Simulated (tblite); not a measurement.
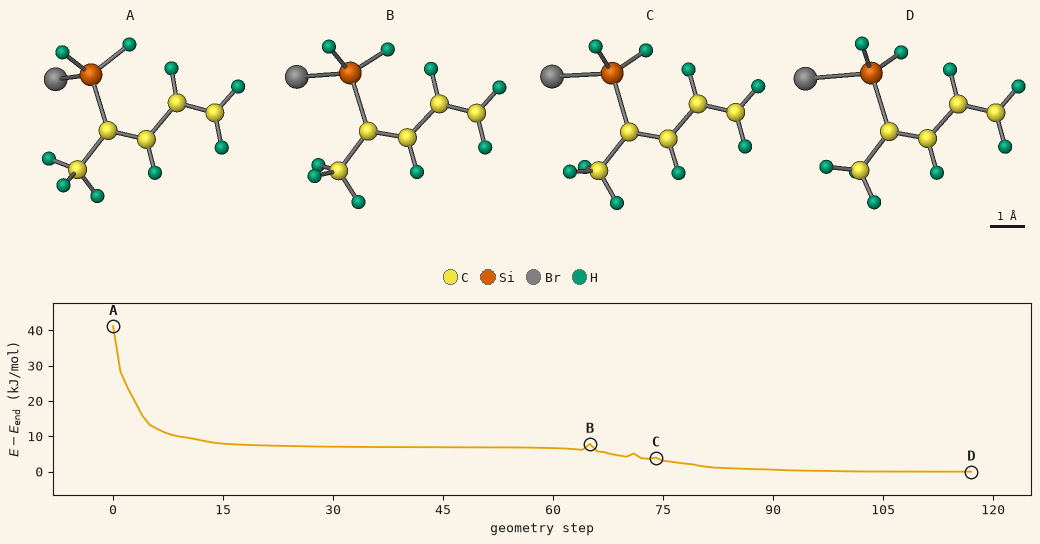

Frames of a relaxation of C$_{5}$H$_{9}$BrSi, marked on the history of the run. A ball-and-stick model, seen at a tilt.

Computed with GFN2-xTB geometry optimisation, gas phase (tblite). 

**What happens along the run?**

The largest move after the best rigid fit is that of the Br atom, 1.31 Å. Largest moves by element: Br 1.31 Å, H 1.11 Å, C 0.22 Å, Si 0.05 Å. Near-neighbour distances that change, for instance: C–Si 1.819 → 1.883 Å, Br–Si 2.272 → 2.227 Å, H–Si 1.487 → 1.458 Å, C–H 1.114 → 1.088 Å. Among the angles between lasting bonds that change: C–C–H 125.0° → 117.0°, Br–Si–H 111.9° → 104.0°, H–Si–H 105.9° → 112.7°. Among other motions, groups turn about C–C by about 55°, C–Si by about 35°. Over 117 geometry steps the energy falls by 41.3 kJ/mol. From step 0 to 65: the Br atom moves most (0.70 Å), energy −33.4 kJ/mol. From step 65 to 74: the Br atom moves most (0.28 Å), energy −3.89 kJ/mol. From step 74 to 117: Br and H atoms move most (0.38 Å), energy −3.99 kJ/mol.

```
step  E − E(0), kJ/mol
   0              0.00
   1            -12.88
   2            -17.57
   3            -21.47
   4            -25.41
   5            -28.02
   6            -29.12
   7            -30.13
   8            -30.83
   9            -31.29
  10            -31.60
  16            -33.46
  21            -33.85
  27            -34.11
  33            -34.24
  38            -34.30
  44            -34.33
  49            -34.37
  55            -34.40
  61            -34.65
  66            -35.50
  72            -37.43
  78            -38.99
  83            -40.20
  89            -40.62
  94            -40.96
 100            -41.15
 106            -41.23
 111            -41.24
 117            -41.26
```

The GFN2-xTB geometry optimisation behind this (16 atoms in its input) took 1.5 s on one thread of Arm Neoverse N1, with a peak memory of 0.18 GiB. The host was shared with other jobs.
